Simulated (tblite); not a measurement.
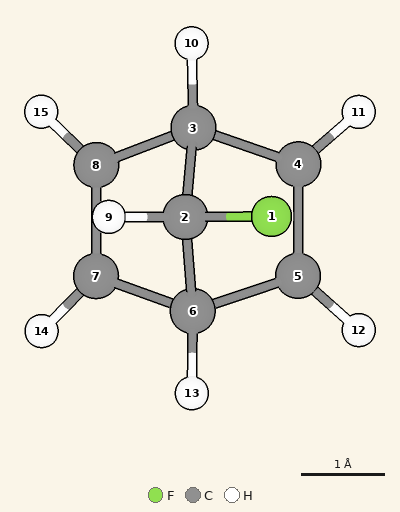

Starting structure of C7H7F. A ball-and-stick model, seen face on.

Level of theory: GFN2-xTB geometry optimisation, gas phase (tblite).

```xyz
15

F     1.1037    0.4089    1.9758
C     0.0622   -0.0628    1.2283
C    -0.5052    0.9704    0.2701
C     0.7139    1.1975   -0.6157
C     1.3396   -0.0029   -0.6984
C     0.5182   -1.0008    0.1007
C    -0.8318   -1.1521   -0.5812
C    -1.4533    0.0425   -0.4744
H    -0.6665   -0.5151    1.9194
H    -0.9415    1.8551    0.7488
H     0.9978    2.1151   -1.0799
H     2.2273   -0.2269   -1.2704
H     1.0325   -1.8999    0.4433
H    -1.1811   -2.0368   -1.0936
H    -2.4201    0.3158   -0.8948
```

> What does the optimiser find from here?

The largest move after the best rigid fit is that of H13, 0.069 Å. Largest moves by element: H 0.069 Å, F 0.056 Å, C 0.024 Å. Some distances before and after: C4–C5 1.356 → 1.324 Å, C7–C8 1.351 → 1.326 Å, C2–C3 1.519 → 1.542 Å, C8–H15 1.089 → 1.073 Å. Bond angles that change, for instance: C2–C6–H13 114.4° → 117.8°, C3–C4–H11 126.4° → 123.3°, C2–C3–H10 115.0° → 117.8°. Over 22 geometry steps the energy falls by 10.1 kJ/mol.

Step by step:

```tsv
step	E − E(0), kJ/mol
0	0.00
1	-3.70
2	-6.69
3	-7.50
4	-8.84
5	-9.18
6	-9.51
7	-9.73
8	-9.91
9	-9.99
10	-10.02
11	-10.02
12	-10.03
13	-10.03
14	-10.04
15	-10.04
16	-10.05
17	-10.05
18	-10.05
19	-10.05
20	-10.05
21	-10.06
22	-10.06
```

The structure at the end:

```xyz
15

F     1.0900    0.4035    2.0296
C     0.0702   -0.0662    1.2464
C    -0.5106    0.9773    0.2708
C     0.7102    1.1740   -0.6149
C     1.3236    0.0045   -0.7125
C     0.5265   -0.9992    0.1063
C    -0.8206   -1.1323   -0.5821
C    -1.4352    0.0387   -0.4848
H    -0.6649   -0.5088    1.9264
H    -0.9546    1.8729    0.6934
H     0.9630    2.1122   -1.0687
H     2.2048   -0.2550   -1.2660
H     1.0347   -1.9189    0.3774
H    -1.1508   -2.0289   -1.0699
H    -2.3906    0.3342   -0.8734
```

After the run, drawn alike:

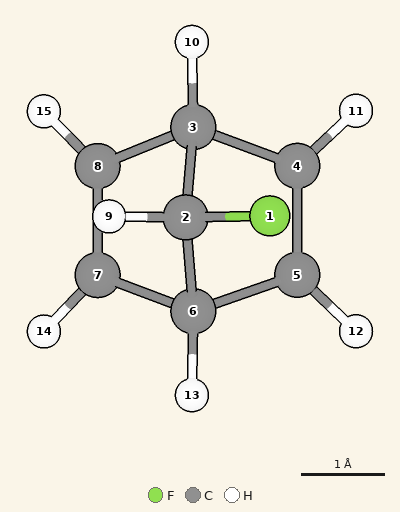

The GFN2-xTB geometry optimisation behind this (15 atoms in its input) took 0.09 s of wall time on one thread of Arm Neoverse V2, with a peak memory of 0.18 GiB. The host was shared with other jobs, which can slow a run.
